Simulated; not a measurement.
# I(V) of Co(0001) / 5.5 Å vacuum / Co(0001), part 2 of 2

Aim: the current through Co(0001) / 5.5 Å vacuum / Co(0001) against voltage, with the density solved under bias.

unnamed code; plane-wave DFT, PBE, PAW files, collinear spin; density and current solved under bias between two reservoirs (Landauer), atoms on ideal sites; PAW set soft_1.

So far: The starting structure; Parallel moments.

### Step 2. Parallel moments (continued)

Table of open channels of the leads at 0 V, zone mean by energy, zero at the Fermi level:

```
energy (eV)  channels left up  channels_left down  channels right up  channels_right down
     -0.288             0.533                1.16              0.533                 1.16
     -0.252             0.531                1.30              0.531                 1.30
     -0.216             0.573                1.25              0.573                 1.25
     -0.180             0.594                1.30              0.594                 1.30
     -0.144             0.583                1.30              0.583                 1.30
     -0.108             0.583                1.34              0.583                 1.34
     -0.072             0.583                1.27              0.583                 1.27
     -0.036             0.583                1.32              0.583                 1.32
      0.000             0.583                1.26              0.583                 1.26
      0.036             0.583                1.35              0.583                 1.35
      0.072             0.573                1.32              0.573                 1.32
      0.108             0.573                1.31              0.573                 1.31
      0.144             0.562                1.29              0.562                 1.29
      0.180             0.542                1.28              0.542                 1.28
      0.216             0.562                1.27              0.562                 1.27
      0.252             0.604                1.24              0.604                 1.24
      0.288             0.604                1.20              0.604                 1.20
```

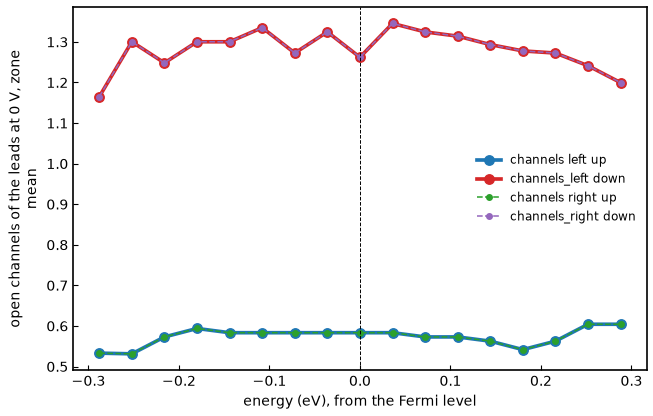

Open channels of the leads at 0 V, zone mean against energy.

The Hartree potential energy less that at 0 V, planar mean by z:

| z (Å) | 0.2 V (eV) | 0.5 V (eV) | 1 V (eV) |
| --- | --- | --- | --- |
| 5 | 0.0918 | 0.230 | 0.459 |
| 10 | 0.0999 | 0.250 | 0.499 |
| 15 | 0.0995 | 0.250 | 0.498 |
| 20 | 0.0981 | 0.247 | 0.493 |
| 25 | 0.0978 | 0.246 | 0.492 |
| 30 | 0.0959 | 0.237 | 0.487 |
| 35 | -0.0976 | -0.246 | -0.496 |
| 40 | -0.0970 | -0.243 | -0.489 |
| 45 | -0.0987 | -0.246 | -0.494 |
| 50 | -0.0996 | -0.248 | -0.498 |
| 55 | -0.100 | -0.250 | -0.500 |
| 60 | -0.0835 | -0.208 | -0.421 |

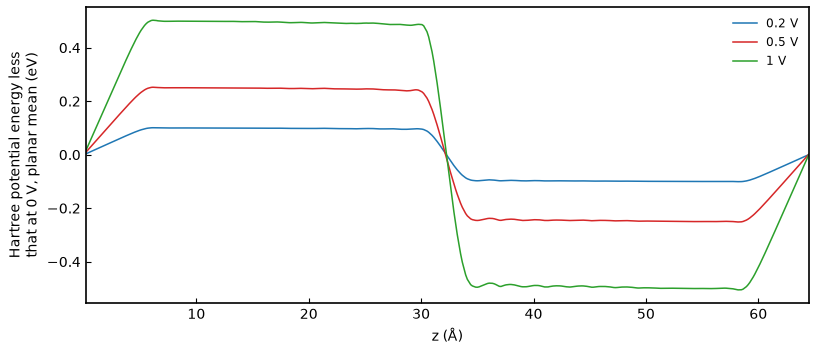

Hartree potential energy less that at 0 V, planar mean, plotted against z.

The biased cycles converged, and the potential of a lead differs from one period to the next by at most 51 meV, more than the few hundredths of an eV wanted.

By hand: at 1 V the transmission averages 0.0179 per spin between −V/2 and V/2, so I ≈ G0 T V = 7.748×10⁻⁵ S × 0.0179 × 1 V = 1.4e-6 A, against 1.4e-6 A from the program's sum.

### Step 3. Antiparallel moments

The upper electrode's moments are turned round and all else is kept, so that majority electrons of one side must enter minority states of the other.

Contents of input.yaml:

```yaml
crystal:
  lattice:
    - [2.5054, 0.0, 0.0]
    - [-1.2527, 2.1697400466, 0.0]
    - [0.0, 0.0, 64.4823]
  atoms:
    - { symbol: Co, position: [0.3333333333, 0.6666666667, 0.1085569218], spin: 2.0 }
    - { symbol: Co, position: [0.6666666667, 0.3333333333, 0.1402656233], spin: 2.0 }
    - { symbol: Co, position: [0.3333333333, 0.6666666667, 0.1719743247], spin: 2.0 }
    - { symbol: Co, position: [0.6666666667, 0.3333333333, 0.2036830262], spin: 2.0 }
    - { symbol: Co, position: [0.3333333333, 0.6666666667, 0.2353917277], spin: 2.0 }
    - { symbol: Co, position: [0.6666666667, 0.3333333333, 0.2671004291], spin: 2.0 }
    - { symbol: Co, position: [0.3333333333, 0.6666666667, 0.2988091306], spin: 2.0 }
    - { symbol: Co, position: [0.6666666667, 0.3333333333, 0.330517832], spin: 2.0 }
    - { symbol: Co, position: [0.3333333333, 0.6666666667, 0.3622265335], spin: 2.0 }
    - { symbol: Co, position: [0.6666666667, 0.3333333333, 0.3939352349], spin: 2.0 }
    - { symbol: Co, position: [0.3333333333, 0.6666666667, 0.4256439364], spin: 2.0 }
    - { symbol: Co, position: [0.6666666667, 0.3333333333, 0.4573526379], spin: 2.0 }
    - { symbol: Co, position: [0.6666666667, 0.3333333333, 0.5426473621], spin: -2.0 }
    - { symbol: Co, position: [0.3333333333, 0.6666666667, 0.5743560636], spin: -2.0 }
    - { symbol: Co, position: [0.6666666667, 0.3333333333, 0.6060647651], spin: -2.0 }
    - { symbol: Co, position: [0.3333333333, 0.6666666667, 0.6377734665], spin: -2.0 }
    - { symbol: Co, position: [0.6666666667, 0.3333333333, 0.669482168], spin: -2.0 }
    - { symbol: Co, position: [0.3333333333, 0.6666666667, 0.7011908694], spin: -2.0 }
    - { symbol: Co, position: [0.6666666667, 0.3333333333, 0.7328995709], spin: -2.0 }
    - { symbol: Co, position: [0.3333333333, 0.6666666667, 0.7646082723], spin: -2.0 }
    - { symbol: Co, position: [0.6666666667, 0.3333333333, 0.7963169738], spin: -2.0 }
    - { symbol: Co, position: [0.3333333333, 0.6666666667, 0.8280256753], spin: -2.0 }
    - { symbol: Co, position: [0.6666666667, 0.3333333333, 0.8597343767], spin: -2.0 }
    - { symbol: Co, position: [0.3333333333, 0.6666666667, 0.8914430782], spin: -2.0 }
magnetization:
  spin_polarized: true
kpoints:
  mp_grid: { grid: [9, 9, 1] }
hamiltonian:
  xc: pbe
  pseudopotentials: { kind: paw, paw: { folder: soft_1 } }
scf:
  occupations: { method: fermi_dirac, width: 0.1 }
  max_iter: 80
output:
  current_voltage:
    leads: [[5, 7], [17, 19]]
    bias: [0.2, 0.5, 1.0]
    kmesh: [24, 24]
    de: 0.036
    electrode_ends: [11, 12]
  write_potential: true
  write_density: true
  volumetric_format: npy
```

Launch:

```console
dft run input.yaml --threads 4 --pin off --max-ram 15360MiB --backend cpu --events-out ev --progress --plain --runs-dir out
```

Numbers of over 12 decimals in the logs are rounded to 6 here.

What it wrote:

```text
[...]
Crystal: 24 atoms, lattice volume = 350.530 Å³
Basis set: ecut = 420 eV, 6809 PW (Γ)
Bands: 274, of which v1, the nominal top of the filled ones, is band 204 counted from 1 (203 counted from 0)
Symmetry: 6 space group operations
[...]
k-points: 12 of 81 (time reversal used)
[...]
Starting moments: Σ|m| = 48 μB on 24 of 24 sites
[...]
SCF iter   1: F=—  HF=-123016.523752 eV  |F-HF|=—  |Δ(HF+E_count)|=         —  Δρ=4.30e-2 (↑4.30e-2 ↓4.29e-2)  dr2=4.67e1  dr2_m=1.26e0  M=-0.002 μB ∫|m|=44.314 μB  β_m=0.30  ethr=3.10e-3  ⟨swp⟩=6.5  Hψ=26110  notcnv=0  defer=598
[...]
SCF iter  17: F=-123025.032619 eV  HF=-123025.032619 eV  |F-HF|=2.98e-8  |Δ(HF+E_count)|=   9.28e-9  Δρ=1.26e-6 (↑1.26e-6 ↓1.26e-6)  dr2=3.05e-8  dr2_m=7.42e-10  M=-0.000 μB ∫|m|=42.649 μB  ethr=8.40e-12  ⟨swp⟩=12.2  Hψ=37389  notcnv=0
SCF 1 converged in 17 iterations: F = -123025.032619 eV  dr2 = 3.05e-8
[...]
bias +0 V, iteration  1: dr2 8.97e-2 eV, mean Fermi level 12.7201 eV
bias +0 V, iteration  2: dr2 4.04e-2 eV, mean Fermi level 12.7211 eV
bias +0 V, iteration  3: dr2 6.87e-3 eV, mean Fermi level 12.7197 eV
bias +0 V, iteration  4: dr2 1.55e-3 eV, mean Fermi level 12.7236 eV
bias +0 V, iteration  5: dr2 2.51e-4 eV, mean Fermi level 12.7216 eV
bias +0 V, iteration  6: dr2 9.35e-5 eV, mean Fermi level 12.7205 eV
bias +0 V, iteration  7: dr2 2.09e-5 eV, mean Fermi level 12.7210 eV
bias +0 V, iteration  8: dr2 1.85e-5 eV, mean Fermi level 12.7212 eV
bias +0 V, iteration  9: dr2 7.78e-6 eV, mean Fermi level 12.7215 eV
bias +0 V, iteration 10: dr2 2.00e-6 eV, mean Fermi level 12.7215 eV
bias +0 V, iteration 11: dr2 1.48e-6 eV, mean Fermi level 12.7215 eV
bias +0 V, iteration 12: dr2 4.36e-7 eV, mean Fermi level 12.7215 eV
bias +0 V, iteration 13: dr2 1.57e-7 eV, mean Fermi level 12.7215 eV
bias +0 V, iteration 14: dr2 1.77e-8 eV, mean Fermi level 12.7215 eV
bias +0.2 V, iteration  1: dr2 1.82e2 eV, mean Fermi level 12.7205 eV
bias +0.2 V, iteration  2: dr2 7.40e1 eV, mean Fermi level 12.7228 eV
bias +0.2 V, iteration  3: dr2 2.74e-1 eV, mean Fermi level 12.7217 eV
bias +0.2 V, iteration  4: dr2 4.61e-2 eV, mean Fermi level 12.7208 eV
bias +0.2 V, iteration  5: dr2 5.48e-2 eV, mean Fermi level 12.7243 eV
bias +0.2 V, iteration  6: dr2 3.17e-2 eV, mean Fermi level 12.7215 eV
bias +0.2 V, iteration  7: dr2 4.50e-3 eV, mean Fermi level 12.7223 eV
bias +0.2 V, iteration  8: dr2 1.61e-3 eV, mean Fermi level 12.7209 eV
bias +0.2 V, iteration  9: dr2 1.41e-3 eV, mean Fermi level 12.7219 eV
bias +0.2 V, iteration 10: dr2 6.79e-4 eV, mean Fermi level 12.7214 eV
bias +0.2 V, iteration 11: dr2 1.07e-4 eV, mean Fermi level 12.7214 eV
bias +0.2 V, iteration 12: dr2 8.50e-6 eV, mean Fermi level 12.7214 eV
bias +0.2 V, iteration 13: dr2 5.27e-6 eV, mean Fermi level 12.7214 eV
bias +0.2 V, iteration 14: dr2 2.02e-6 eV, mean Fermi level 12.7214 eV
bias +0.2 V, iteration 15: dr2 2.04e-6 eV, mean Fermi level 12.7214 eV
bias +0.2 V, iteration 16: dr2 3.82e-7 eV, mean Fermi level 12.7214 eV
bias +0.2 V, iteration 17: dr2 1.00e-7 eV, mean Fermi level 12.7214 eV
bias +0.2 V, iteration 18: dr2 2.18e-8 eV, mean Fermi level 12.7214 eV
bias +0.5 V, iteration  1: dr2 4.54e1 eV, mean Fermi level 12.7213 eV
bias +0.5 V, iteration  2: dr2 1.38e1 eV, mean Fermi level 12.7232 eV
bias +0.5 V, iteration  3: dr2 2.32e-2 eV, mean Fermi level 12.7223 eV
bias +0.5 V, iteration  4: dr2 1.35e-2 eV, mean Fermi level 12.7228 eV
bias +0.5 V, iteration  5: dr2 2.05e-3 eV, mean Fermi level 12.7234 eV
bias +0.5 V, iteration  6: dr2 3.92e-3 eV, mean Fermi level 12.7216 eV
bias +0.5 V, iteration  7: dr2 2.45e-3 eV, mean Fermi level 12.7228 eV
bias +0.5 V, iteration  8: dr2 3.61e-4 eV, mean Fermi level 12.7221 eV
[...]
bias +1 V, iteration  3: dr2 3.94e-3 eV, mean Fermi level 12.7252 eV
bias +1 V, iteration  4: dr2 4.93e-4 eV, mean Fermi level 12.7261 eV
bias +1 V, iteration  5: dr2 7.81e-4 eV, mean Fermi level 12.7259 eV
bias +1 V, iteration  6: dr2 1.83e-4 eV, mean Fermi level 12.7259 eV
bias +1 V, iteration  7: dr2 1.81e-5 eV, mean Fermi level 12.7260 eV
bias +1 V, iteration  8: dr2 1.00e-5 eV, mean Fermi level 12.7259 eV
bias +1 V, iteration  9: dr2 1.44e-5 eV, mean Fermi level 12.7260 eV
bias +1 V, iteration 10: dr2 1.65e-5 eV, mean Fermi level 12.7260 eV
bias +1 V, iteration 11: dr2 2.12e-6 eV, mean Fermi level 12.7260 eV
bias +1 V, iteration 12: dr2 8.82e-7 eV, mean Fermi level 12.7260 eV
bias +1 V, iteration 13: dr2 2.88e-7 eV, mean Fermi level 12.7260 eV
bias +1 V, iteration 14: dr2 3.24e-8 eV, mean Fermi level 12.7260 eV
transmission: 420 of 4148 steps passed
transmission: 836 of 4148 steps passed
[...]
transmission: 4148 of 4148 steps passed
[...]
SCF converged after 17 iterations
Magnetization: -0.0000 μB (204.0000 up, 204.0000 down)
Absolute magnetization: 42.6967 μB (∫|ρ↑−ρ↓|, with the PAW one-centre terms)
[...]
Per-site moments (μB) at R_I (Å): [(1.770742, 1.033141), (1.688557, 1.033141), (1.650730, 1.033141), (1.656265, 1.033141), (1.656140, 1.033141), (1.653263, 1.033141), (1.653410, 1.033141), (1.656176, 1.033141), (1.655952, 1.033141), (1.650192, 1.033141), (1.688295, 1.033141), (1.770140, 1.033141), (-1.770141, 1.033141), (-1.688296, 1.033141), (-1.650192, 1.033141), (-1.655952, 1.033141), (-1.656176, 1.033141), (-1.653410, 1.033141), (-1.653263, 1.033141), (-1.656140, 1.033141), (-1.656265, 1.033141), (-1.650730, 1.033141), (-1.688557, 1.033141), (-1.770742, 1.033141)]
Free energy (F): -123025.032619 eV
[...]
Internal energy: -123024.220154 eV  (E = F + TS)
E sigma→0 (E₀):  -123024.626386 eV
Entropy (-TS):   -0.812465 eV (-33.853 meV/atom)
Fermi energy:    12.717962 eV
[...]
--- Band table (eV; the first three rows and the last of 24) ---
  k-point 0 ↑: bands = [... 200 lower, 11.8425, 11.8460, 11.8460, 11.8902, 11.8902, 11.9713, 11.9713, 12.0350, ... 66 higher]
  k-point 1 ↑: bands = [... 200 lower, 11.9472, 11.9498, 11.9904, 11.9934, 11.9967, 12.0346, 12.0677, 12.1464, ... 66 higher]
  k-point 2 ↑: bands = [... 200 lower, 12.1414, 12.1514, 12.1908, 12.2509, 12.3226, 12.4033, 12.4879, 12.5071, ... 66 higher]
  k-point 11 ↓: bands = [... 200 lower, 13.0435, 13.2926, 13.4517, 13.4536, 13.5122, 13.5734, 13.5736, 13.6095, ... 66 higher]
--- Current–voltage curve ---
[...]
electrodes : end at 29.49 and 34.99 Å
  density    : 291 bands, filled at a thermal energy of 1.000e-1 eV; current at 300 K
[...]
+0.2     2.6796e-7           2.7921e-7            2.6789e-7      3.5137e-10     +0.197           1.86e-3           47.4   18
[...]
At 0 V the conductance is 1.4896e-6 S, 2.7403e13 S/m².
```

Wall time 42 min (4 threads of Arm Neoverse V1, shared host); peak memory 3.7 GiB; 2.6 h of CPU time.

Numbers from this step:

```
free energy                               : -123025.0326 eV
energy at zero smearing                   : -123024.6264 eV
conductance at 0 V                        : 2.74e13 S/m²
conductance at 0 V per cell               : 0.01923 G₀
current at 0.2 V                          : 2.68e-7 A
voltage drop at 0.2 V                     : 0.1974 V
current at 0.5 V                          : 5.85e-7 A
voltage drop at 0.5 V                     : 0.4934 V
current at 1 V                            : 1.33e-6 A
voltage drop at 1 V                       : 0.9856 V
I/V at the lowest positive bias, per cell : 0.01729 G₀
```

Cell area 5.436 Å². The current through one cell by bias:

| bias (V) | I (μA) | current ampere up (μA) | current_ampere down (μA) |
| --- | --- | --- | --- |
| 0.000 | 0 | 0 | 0 |
| 0.200 | 0.268 | 0.118 | 0.150 |
| 0.500 | 0.585 | 0.254 | 0.331 |
| 1.000 | 1.33 | 0.491 | 0.839 |

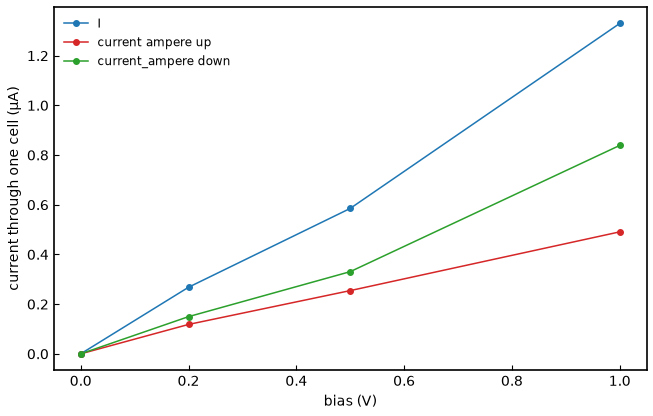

Current through one cell against bias.

Curves for up to five of the biases; the window between the two Fermi levels is ±V/2. The transmission per spin, zone mean, spin up by energy, zero at the mean Fermi level; read off at these points:

```
energy (eV)     0 V   0.2 V   0.5 V      1 V
      -0.60       -       -       -   0.0179
      -0.58       -       -       -   0.0187
      -0.40       -       -  0.0197   0.0118
      -0.20  0.0135  0.0189  0.0142   0.0105
      -0.14  0.0193  0.0206  0.0125  0.00936
      -0.07  0.0219  0.0188  0.0122   0.0104
       0.00  0.0185  0.0157  0.0122   0.0107
       0.11  0.0149  0.0154  0.0117   0.0123
       0.20  0.0147  0.0146  0.0131   0.0123
       0.32       -  0.0138  0.0174   0.0137
       0.40       -       -  0.0150   0.0166
       0.60       -       -       -   0.0270
```

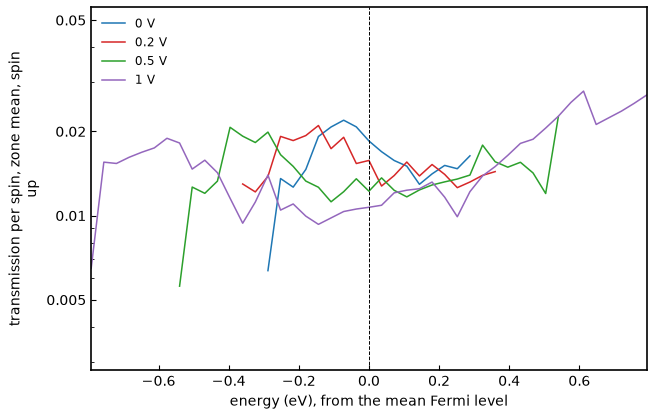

Transmission per spin, zone mean, spin up, plotted against energy.

Curves for up to five of the biases; the window between the two Fermi levels is ±V/2. Table of transmission per spin, zone mean, spin down by energy, zero at the mean Fermi level; read off at these points:

```
energy (eV)     0 V    0.2 V    0.5 V     1 V
      -0.70       -        -        -  0.0135
      -0.60       -        -        -  0.0150
      -0.50       -        -   0.0224  0.0261
      -0.40       -        -   0.0153  0.0293
      -0.30       -  0.00918   0.0273  0.0241
      -0.29       -  0.00887   0.0343  0.0246
      -0.22  0.0127  0.00629   0.0157  0.0343
      -0.20  0.0135  0.00827   0.0130  0.0291
      -0.10  0.0210   0.0158  0.00616  0.0194
      -0.07  0.0219   0.0159  0.00772  0.0300
       0.00  0.0185   0.0216   0.0153  0.0241
       0.04  0.0168   0.0224   0.0181  0.0116
       0.10  0.0152   0.0189   0.0198  0.0136
       0.18  0.0141   0.0161   0.0249  0.0114
       0.20  0.0147   0.0157   0.0240  0.0143
       0.30       -   0.0162   0.0203  0.0217
       0.40       -        -   0.0160  0.0272
       0.50       -        -   0.0191  0.0290
       0.60       -        -        -  0.0205
       0.70       -        -        -  0.0237
```

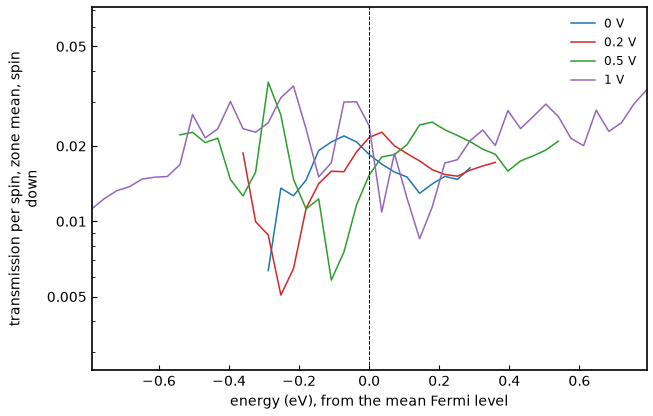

Transmission per spin, zone mean, spin down against energy.

The open channels of the leads at 0 V, zone mean by energy, zero at the Fermi level:

```
energy (eV)  channels left up  channels_left down  channels right up  channels_right down
     -0.288             0.533                1.16               1.16                0.533
     -0.252             0.531                1.30               1.30                0.531
     -0.216             0.573                1.25               1.25                0.573
     -0.180             0.594                1.30               1.30                0.594
     -0.144             0.583                1.30               1.30                0.583
     -0.108             0.583                1.34               1.34                0.583
     -0.072             0.583                1.27               1.27                0.583
     -0.036             0.583                1.32               1.32                0.583
      0.000             0.583                1.26               1.26                0.583
      0.036             0.583                1.35               1.35                0.583
      0.072             0.573                1.32               1.32                0.573
      0.108             0.573                1.31               1.31                0.573
      0.144             0.562                1.29               1.29                0.562
      0.180             0.542                1.28               1.28                0.542
      0.216             0.562                1.27               1.27                0.562
      0.252             0.604                1.24               1.24                0.604
      0.288             0.604                1.20               1.20                0.604
```

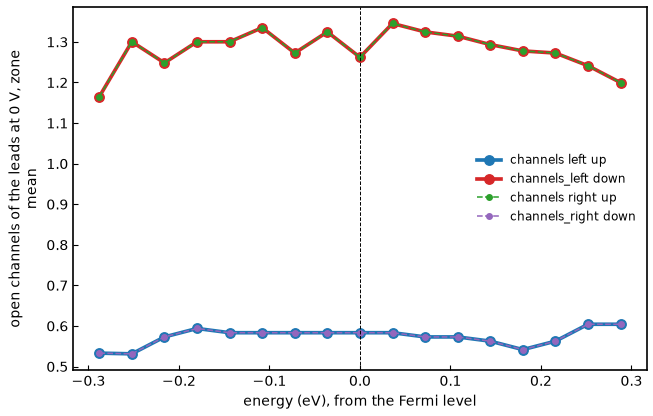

Open channels of the leads at 0 V, zone mean, plotted against energy.

The Hartree potential energy less that at 0 V, planar mean by z:

```csv
z (Å),0.2 V (eV),0.5 V (eV),1 V (eV)
5,0.0919,0.231,0.465
10,0.0999,0.251,0.505
15,0.0995,0.250,0.503
20,0.0984,0.247,0.497
25,0.0985,0.246,0.493
30,0.0968,0.236,0.466
35,-0.0992,-0.247,-0.493
40,-0.0983,-0.245,-0.488
45,-0.0992,-0.247,-0.491
50,-0.0998,-0.248,-0.493
55,-0.100,-0.249,-0.495
60,-0.0835,-0.207,-0.415
```

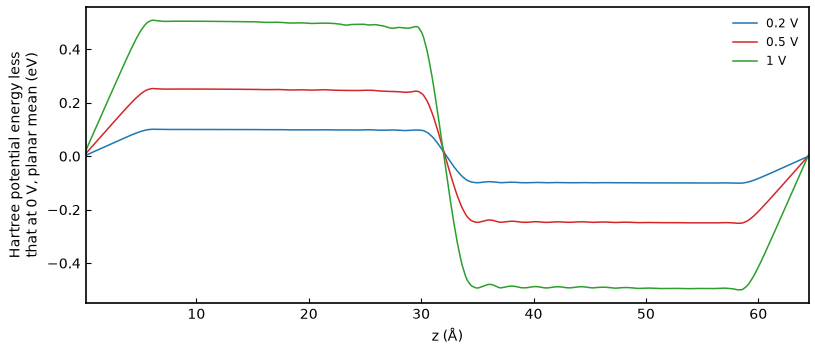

Hartree potential energy less that at 0 V, planar mean, plotted against z.

The conductance at 0 V is 2.7e13 S/m², 44 % under the 4.9e13 S/m² of the last finished run.

### Step 4. Magnetoresistance at zero bias

This step: plane-wave DFT, PBE, PAW files, collinear spin; density and current solved under bias between two reservoirs (Landauer), atoms on ideal sites; (parallel - antiparallel) / antiparallel; PAW set soft_1.

Numbers from this step:

```yaml
parallel: 4.94e13
antiparallel: 2.74e13
tunnel_magnetoresistance: 80.15 %
```

The parallel state passes 1.80 times what the antiparallel one does.

### Step 5. Magnetoresistance at 0.2 V

Numbers from this step:

```yaml
parallel: 3.47e-7
antiparallel: 2.68e-7
tunnel_magnetoresistance: 29.52 %
```

The parallel state passes 1.30 times what the antiparallel one does.

### Step 6. Magnetoresistance at 0.5 V

Numbers from this step:

| Quantity | Value |
| --- | --- |
| parallel | 6.90e-7 |
| antiparallel | 5.85e-7 |
| tunnel magnetoresistance | 17.90 % |

The parallel state passes 1.18 times what the antiparallel one does.

### Step 7. Magnetoresistance at 1 V

Numbers from this step:

| Property | Result |
| --- | --- |
| parallel | 1.37e-6 |
| antiparallel | 1.33e-6 |
| tunnel magnetoresistance | 2.759 % |

The parallel state passes 1.03 times what the antiparallel one does.

### Step 8. Summary of results

```yaml
conductance_at_0_v_parallel_moments: 4.9e13 S/m²
current_density_at_0p2_v_parallel_moments: 6.38e12 A/m²
current_density_at_0p5_v_parallel_moments: 1.27e13 A/m²
current_density_at_1_v_parallel_moments: 2.51e13 A/m²
voltage_drop_at_1_v_parallel_moments: 0.985 V
tunnel_magnetoresistance_at_zero_bias: 80.1 %
tunnel_magnetoresistance_of_the_current_at_0p2_v: 29.5 %
tunnel_magnetoresistance_of_the_current_at_0p5_v: 17.9 %
tunnel_magnetoresistance_of_the_current_at_1_v: 2.76 %
```

With parallel moments the junction passes 2.5e13 A/m² at 1 V and has a conductance of 4.9e13 S/m² at 0 V; the magnetoresistance at zero bias is 80 %. With 0.035 G0 per surface cell the junction is in the tunnelling regime. 98.5 % of the bias falls between the cuts in the two leads at 1 V, the rest at the reservoirs. I/V changes by a factor of 0.79 from 0.2 to 1 V: the curve is sublinear. The conductance at 0 V is 1.5 times I/V at 0.2 V: the 0 V transmission averaged over ±0.1 eV is 0.034; the step from there to 0.022 is the change of the transmission under bias. The leads' potential fails to repeat by up to 51 meV, more than the few hundredths of an eV wanted. On every other k-point the current of the parallel run differs by up to 9.3 % (at 0.2 V), a sign, though no proof, that the mesh serves. On every other k-point the current of the antiparallel run differs by up to 5.4 % (at 1 V), a sign, though no proof, that the mesh serves. The magnetoresistance goes from 80 % at zero bias to 2.8 % at the largest bias. Spin flips, magnons and disorder, which lower it in experiments, are absent. One magnetic start was tried for each arrangement, and the two spins conduct in parallel without mixing.

[Logs are printed without paths, hosts, clocks, repeated set-up lines and the standing remarks that a program may print on its own settings, such as how far it seeks lower states.]

[Hosts, paths, dates, database ids (printed as entryN), source tags and the programs' standing remarks are cut or masked in the printed files.]
